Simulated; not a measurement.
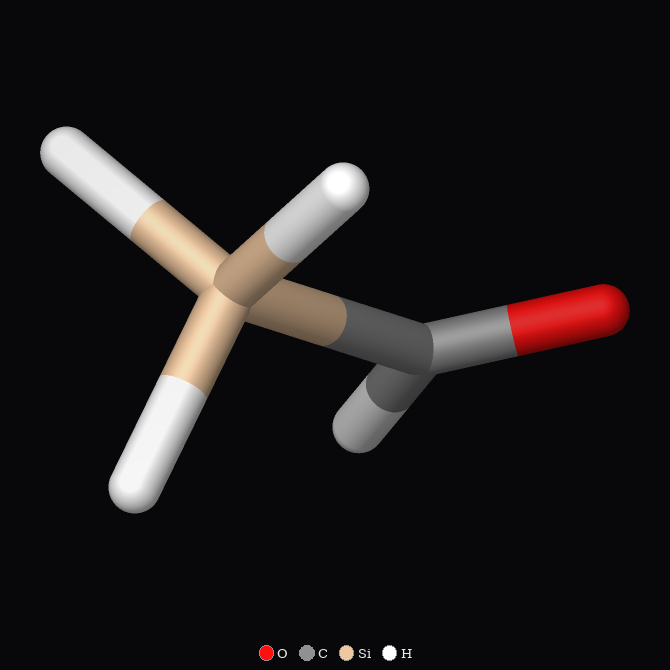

Computed geometry: PBE0-D4/def2-TZVP optimisation. No frequency run is at hand to confirm it as a minimum. Properties computed with RKS PBE0-D4/def2-TZVPP.

Q: Give the HOMO energy (Kohn–Sham orbital) at this level.

A: −7.15 eV.

Q: Give the HOMO–LUMO gap at this level.

A: 5.50 eV.

Q: What is the dispersion correction?

A: −8.1 kJ/mol.

Timing: the PBE0-D4/def2-TZVPP run behind this (7 atoms in its input) took 1.1 s (wall time) on 2 threads of Intel Xeon 6975P-C. The host was shared, and the program was a development build.
